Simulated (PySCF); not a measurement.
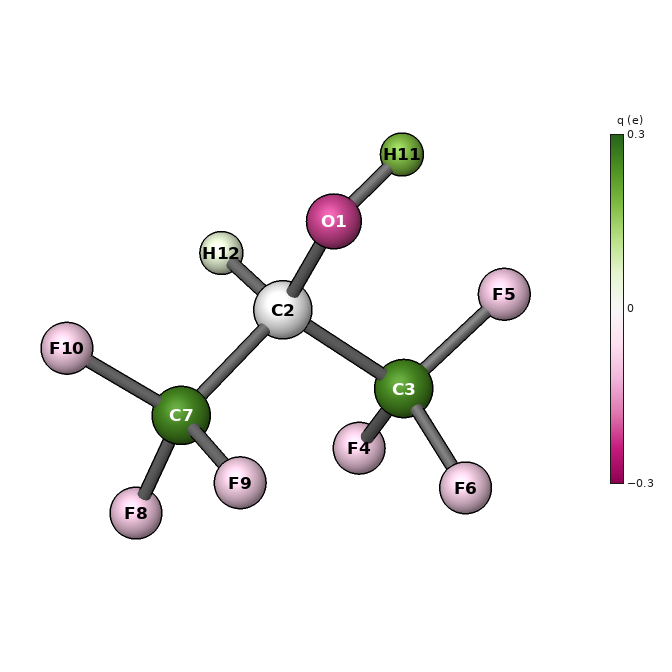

Atoms are coloured by their Hirshfeld charges. The computed structure is the end point of a GFN2-xTB optimisation. No frequency run is at hand to confirm it as a minimum. Level of theory: PBE0/pcSseg-1, gas phase (PySCF 2.14.0).

Give the Hirshfeld charges atom by atom.

```tsv
atom	value (e)
O1	−0.21
C2	0.00
C3	0.25
F4	−0.09
F5	−0.09
F6	−0.08
C7	0.25
F8	−0.09
F9	−0.08
F10	−0.09
H11	0.18
H12	0.05
```

The PBE0/pcSseg-1 NMR shielding run behind this (12 atoms in its input) needed 54 s (wall time) on one thread (processor not recorded).
